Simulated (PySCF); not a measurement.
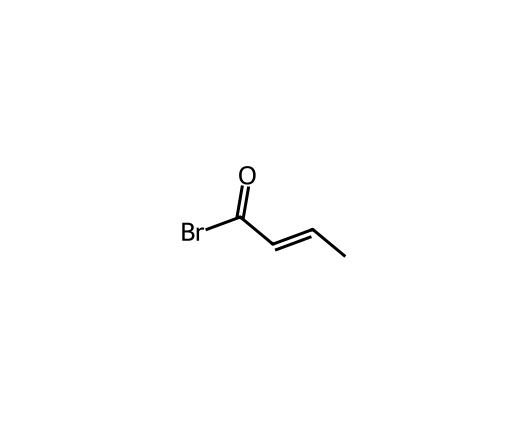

Structural formula above. Computed geometry: GFN2-xTB optimisation. No frequency run is at hand to confirm it as a minimum.

What does the molecule look like in three dimensions?

Formula C4H5BrO. Its SMILES string is `C/C=C/C(=O)Br`. It has no ring. Among its groups: alkene, C–Br bond. This geometry has Cs symmetry. Coordination: 1 C tetrahedral; 3 C trigonal planar.

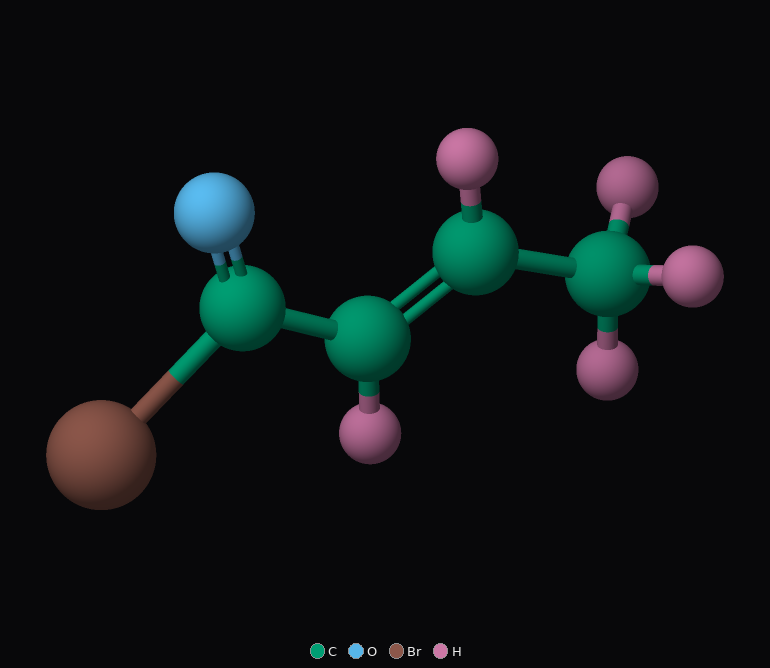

Timing: the TDDFT B3LYP/def2-SVPD run behind this (11 atoms in its input) took 23 s of wall time on one thread of Intel Xeon 6975P-C, with a peak memory of 0.79 GiB. The host was shared, so the time is rough.
